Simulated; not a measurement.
```xyz
8
charge 0, multiplicity 1
O     2.0432    1.2751   -1.6646
C     1.2626    0.4710   -1.7423
C    -0.4183   -0.0073    1.6874
Si   -0.7489   -0.8395    0.2433
H    -0.9255    0.9134    1.9509
H     0.3314   -0.3497    2.3910
H    -0.0778   -2.1054   -0.1170
H    -1.7822   -0.3930   -0.7135
```

What structure does this define?

It has 8 atoms: 2 carbon, 4 hydrogen, 1 oxygen and 1 silicon (C₂H₄OSi). Judged by distances it falls into 2 fragments: CO, CH4Si. This geometry has Cs symmetry. Coordination: 1 C trigonal planar; 1 Si trigonal planar.

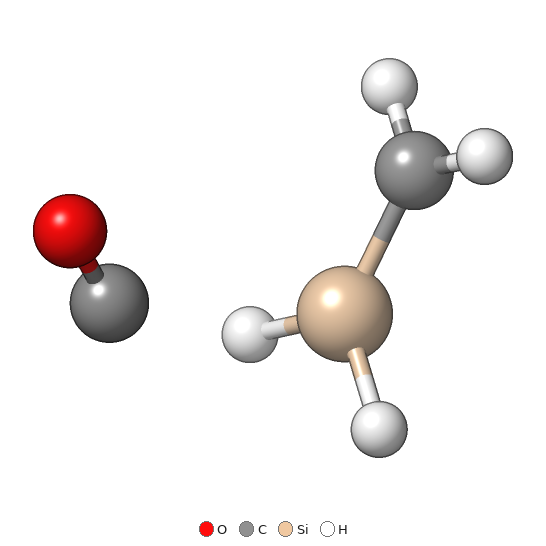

Source: calculation with the program.

The B3LYP-D4/def2-TZVPP run behind this (8 atoms in its input) took 2.5 s of wall time on 2 threads of Arm Neoverse V1. The host was shared, so the time is rough. The program was a development build.
